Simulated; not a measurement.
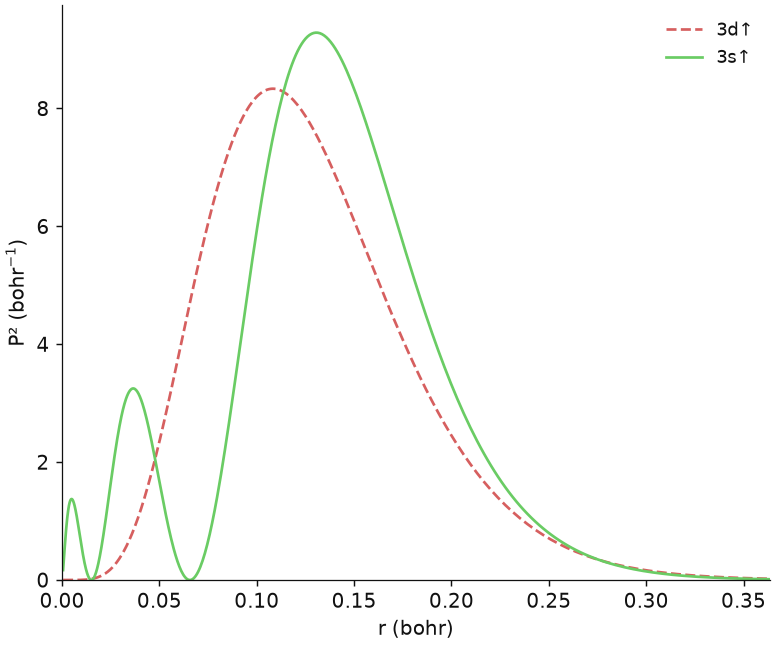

System: Pu⁶⁷⁺ (Z = 94, 27 electrons), configuration [Ar] 3d9 (high spin). Level of theory: scalar-relativistic Kohn-Sham, SCAN, spin-polarised, spherical densities, finite nucleus. Computed with the in-house radial solver.

```
Z 94
configuration [Ar] 3d9 4s0 4p0
relativity scalar-relativistic
functional scan,scan
spin polarised
nucleus finite rms 5.8948 fm
c 137.035999084
```

The plot shows the radial probability densities P² of 3s up and 3d up.

### Read the plot.

3d up: outer maximum at 0.108 bohr, ⟨r⟩ = 0.129 bohr, 0 nodes, eigenvalue −8024 eV; 3s up: outer maximum at 0.131 bohr, ⟨r⟩ = 0.140 bohr, 2 nodes, eigenvalue −10.06 keV.

Time and hardware: the run behind this took 0.18 s (wall time) on one thread (processor not recorded).
